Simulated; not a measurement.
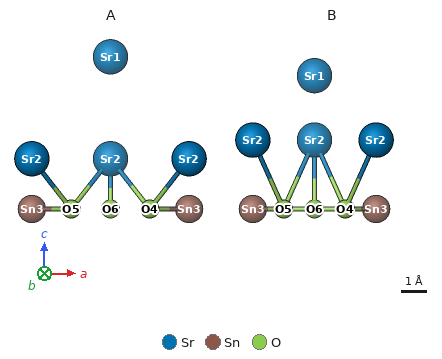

Two geometries of a crystal of Sr2SnO3 (a generated structure, set up in Cmmm) (coarse preliminary run), drawn at one scale. One is the start of a relaxation, the other its converged end. A ball-and-stick model of the atoms within 4.2 Å of the atom that moves most (axes of the conventional cell (2 times the calculation's cell)), seen along the b axis. Lengths and directions refer to the drawn axes.

All numbers below come from an electronic-structure code, DFT PBE, scalar-relativistic, plane waves, PAW. (plane-wave cutoff 420 eV; k-point mesh 4 × 4 × 2; occupations gaussian; smearing width 0.1 eV; no spin polarisation; cell and atoms relaxed; force threshold 0.04 eV/Å; at most 70 steps)

**Which of the two is the end point?**

Structure A is the relaxed one. After 10 accepted moves (13 points after the start) the energy has fallen by 824 meV per atom. Largest force component: 4.9 eV/Å at the start, 0.012 eV/Å at the end. Pressure: 7.61 GPa at the start and −0.01 GPa at the end. The SCF was repeated 3 times at an unchanged geometry on a basis and grid sized afresh for the cell, which shifted the energy by 38.6 meV per atom at most. The largest moves relative to the cell, 0.77 Å, are those of Sr1 and Sr2. Sr2 goes along −c. O and Sn stay in place. The drawn cell changes as follows: a 5.068 → 6.466 Å (+27.6 %), b 6.457 → 6.617 Å (+2.5 %), c 8.317 → 8.322 Å (+0.1 %); the volume changes by +30.8 %. Among the contacts that change: Sr1–Sr2 2.649 → 4.190 Å, Sr1–O6 2.834 → 2.066 Å, Sn3–O6 2.534 → 3.233 Å, Sr1–O4 3.499 → 3.101 Å. Bond angles that change, for instance: O4–Sn3–O5 76.3° → 88.7°, O4–Sn3–O5 103.7° → 91.3°. The space group stays Cmmm (No. 65).

Limits of the set-up: the k-point mesh may be coarse for a cell with partly filled bands.

Time and hardware: the PBE cell relaxation behind this (6 atoms in its input) took 33 s of wall time on one thread of Intel Xeon 6975P-C (Granite Rapids), with a peak memory of 0.46 GiB. Launch command: `dft run input.yaml --threads 1 --pin off --max-ram 2560MiB --backend cpu --events-out ev --progress --plain --runs-dir out`. The host was shared with other jobs. The program was a development build.
